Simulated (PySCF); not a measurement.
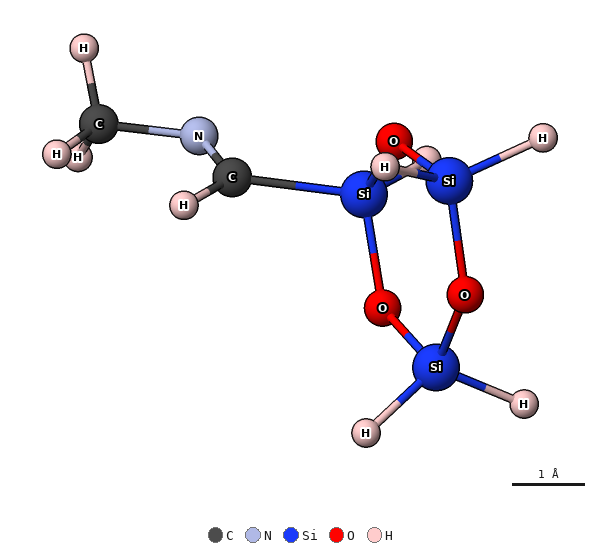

Fig. 1: The structure (ball-and-stick view, seen at a tilt).

## Run report: C$_{2}$H$_{9}$NO$_{3}$Si$_{3}$, NMR shielding calculation

The run: NMR shielding calculation of C$_{2}$H$_{9}$NO$_{3}$Si$_{3}$. Method and program: GIAO PBE0/pcSseg-1 NMR shielding, non-relativistic, gas phase (PySCF 2.14.0).

The geometry comes from this level: GFN2-xTB. It belongs to a series of runs on one base structure; here: H on Si replaced by CH=NMe. Figures and captions count atoms from 1; the log counts them from 0 in places.

Output
```
coarse grid: 16944 points
cycle   1  E = -1229.5884994986  dE =  1.484e+00  |g| = 1.225e+00  |ddm| = 4.083e+00
cycle   2  E = -1229.2544178725  dE =  3.341e-01  |g| = 1.816e+00  |ddm| = 2.262e+00
cycle   3  E = -1229.8447868959  dE = -5.904e-01  |g| = 9.876e-02  |ddm| = 1.540e+00
cycle   4  E = -1229.8463198372  dE = -1.533e-03  |g| = 5.268e-02  |ddm| = 1.243e-01
cycle   5  E = -1229.8468256103  dE = -5.058e-04  |g| = 2.304e-02  |ddm| = 4.552e-02
cycle   6  E = -1229.8469423040  dE = -1.167e-04  |g| = 4.275e-03  |ddm| = 2.000e-02
cycle   7  E = -1229.8469463506  dE = -4.047e-06  |g| = 8.060e-04  |ddm| = 4.066e-03
final grid: 151160 points
cycle   8  E = -1229.9271529821  dE = -1.429e-05  |g| = 1.248e-02  |ddm| = 2.029e-02
cycle   9  E = -1229.9271212729  dE =  3.171e-05  |g| = 1.816e-02  |ddm| = 2.148e-02
cycle  10  E = -1229.9271810857  dE = -5.981e-05  |g| = 1.648e-03  |ddm| = 1.322e-02
cycle  11  E = -1229.9271816641  dE = -5.784e-07  |g| = 4.244e-04  |ddm| = 1.267e-03
cycle  12  E = -1229.9271816977  dE = -3.367e-08  |g| = 1.135e-04  |ddm| = 3.452e-04
cycle  13  E = -1229.9271817008  dE = -3.058e-09  |g| = 2.219e-05  |ddm| = 1.089e-04
cycle  14  E = -1229.9271817009  dE = -9.504e-11  |g| = 7.592e-06  |ddm| = 2.317e-05
```

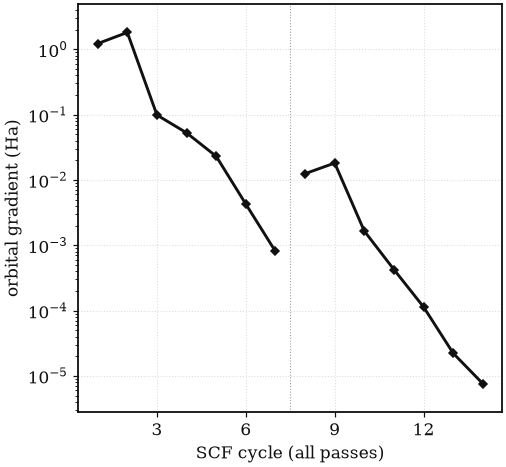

Fig. 2: Convergence of the self-consistent field: orbital gradient against the SCF cycle. The dotted line marks the change from a coarse to the final integration grid. The first 7 cycles use a coarse grid, the final grid takes over at cycle 8, and the field converges after 14 cycles in all.

```
converged SCF energy = -1229.9271817009

GIAO shielding tensors (ppm)
atom      isotropic    diamagn.    paramagn.     s11        s22        s33       span
  0 C      128.962     247.709    -118.748     96.740    113.420    176.725     79.986
  1 N     -180.959     327.641    -508.599   -633.827   -189.714    280.665    914.491
  2 C        8.646     264.037    -255.391    -76.968      2.442    100.463    177.432
  3 Si     397.094     883.311    -486.217    367.738    403.782    419.762     52.024
  4 O      244.344     403.926    -159.582    193.639    234.228    305.164    111.524
  5 Si     387.932     881.605    -493.673    376.980    379.449    407.367     30.388
  6 O      249.602     404.266    -154.664    193.839    224.547    330.421    136.583
  7 Si     387.961     881.622    -493.661    377.040    379.443    407.400     30.361
  8 O      244.347     403.978    -159.631    193.372    234.201    305.468    112.095
  9 H       27.405      27.712      -0.307     25.045     26.417     30.752      5.706
 10 H       28.754      29.806      -1.053     27.180     27.538     31.543      4.363
 11 H       27.411      27.758      -0.348     25.069     26.410     30.754      5.685
 12 H       23.104      35.793     -12.689     20.788     24.197     24.327      3.539
 13 H       26.734      30.920      -4.185     23.580     24.103     32.520      8.940
 14 H       26.472      30.385      -3.913     23.125     23.942     32.350      9.226
 15 H       26.455      28.524      -2.069     23.001     23.918     32.446      9.445
 16 H       26.461      30.392      -3.931     23.114     23.934     32.337      9.223
 17 H       26.453      28.529      -2.076     23.006     23.909     32.445      9.438
```

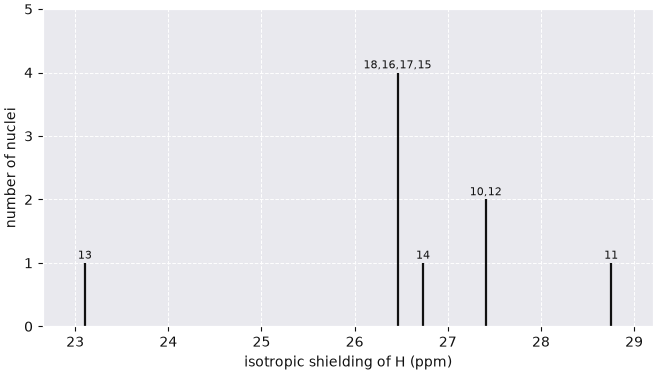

Fig. 3: Isotropic shieldings of the hydrogen nuclei in this fixed geometry, labelled by atom number; shielding grows to the right, so chemical shift grows to the left. The least shielded is H13 (23.1 ppm), the most shielded H11 (28.8 ppm).

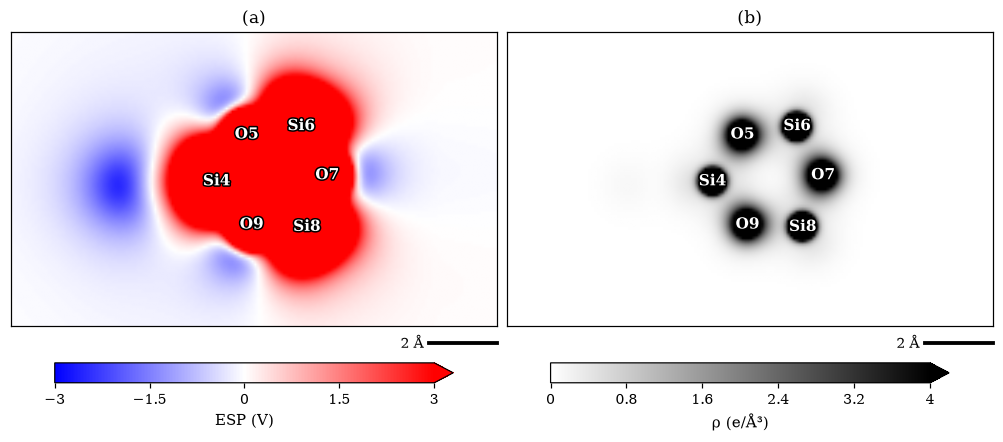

Fig. 4: (a) molecular electrostatic potential; (b) electron density on the plane of atoms O7, Si8 and O9. Atoms in the plane: Si and O. Si–O (1.63 Å): ρ is about 1.2 e/Å³ halfway.

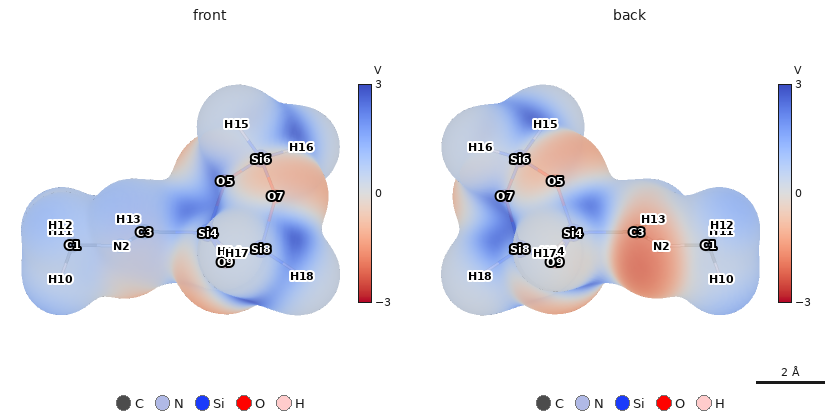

Fig. 5: The electrostatic potential painted on the density surface at 0.004 e/bohr³, seen at a tilt and from behind; red is negative and blue positive. A positive charge is drawn to the negative regions and a negative charge to the positive ones. Its dipole moment is 1.41 D.

The run was set up as follows.

Input
```
{"job": {"kind": "nmr", "xc": "PBE0", "basis": "pcSseg-1"}, "charge": 0, "multiplicity": 1}
C     -3.793442    -0.270142     0.029262
N     -2.543499    -0.150897    -0.652790
C     -1.464712    -0.114390    -0.008171
Si     0.195706     0.036278    -0.881442
O      0.910174     1.401217    -0.348508
Si     2.367443     1.649615     0.327886
O      3.086889     0.213048     0.572794
Si     2.583079    -1.299686     0.258744
O      1.103941    -1.233723    -0.412392
H     -4.295537    -1.165029    -0.341056
H     -3.698684    -0.325035     1.123510
H     -4.409692     0.588173    -0.241639
H     -1.473551    -0.174853     1.097815
H      0.206576     0.072608    -2.332269
H      2.118632     2.235152     1.635081
H      3.183873     2.364860    -0.637993
H      2.423687    -1.975934     1.536187
H      3.490358    -1.844944    -0.736675
```

The first line tells a small driver script what to run in PySCF; the rest is the geometry in Å.

Launched with:
```bash
OMP_NUM_THREADS=1 python <driver script> task.json out
```

Key numbers

```tsv
quantity	value
outcome	converged
total energy	−1229.927182 hartree
HOMO	−7.09 eV
LUMO	−0.77 eV
dipole moment	1.41 D
isotropic shielding, C	8.6 to 129.0 ppm
isotropic shielding, N	−181.0 ppm
isotropic shielding, Si	387.9 to 397.1 ppm
isotropic shielding, O	244.3 to 249.6 ppm
isotropic shielding, H	23.1 to 28.8 ppm
hardware	1 CPU thread, shared host
wall time	43 s
peak memory	0.94 GiB
```

Hardware: one thread of Arm Neoverse V2. The machine was shared with other jobs.
